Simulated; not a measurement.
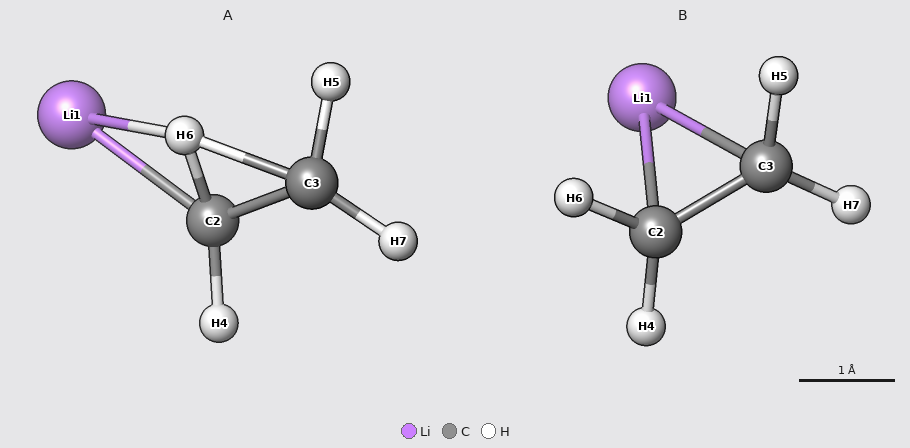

Two geometries of C2H4Li (charge +1), drawn at one scale. One is the start of a relaxation, the other its converged end. A ball-and-stick model, seen at a tilt.

Theory: RKS PBE/def2-SVP. Set-up: no spin polarisation; force threshold 0.02 eV/Å; at most 50 steps.

Which of the two is the end point?

Structure B is the relaxed one. The run prepares an end point of a later path (hydrogen shift) calculation, from a guessed geometry. The atom that moves furthest after the best rigid fit is Li1 (1.28 Å). Largest moves by element: Li 1.28 Å, H 1.14 Å, C 0.60 Å. Among the contacts that change: Li1–H6 1.930 → 2.796 Å, Li1–C3 3.208 → 2.377 Å, C3–H6 1.470 → 2.150 Å, Li1–C2 2.089 → 2.371 Å. Among the angles between lasting bonds that change: Li1–C2–C3 131.2° → 73.7°, C3–C2–H6 70.2° → 121.5°, H4–C2–H6 155.7° → 116.7°. The energy falls by 2.636 eV in 12 geometry steps. Largest force component: 3.2 eV/Å at the start, 0.0053 eV/Å at the end. The run took 18 s on 1 thread of Arm Neoverse V1, with other jobs on the host, peak memory 0.1 GiB.
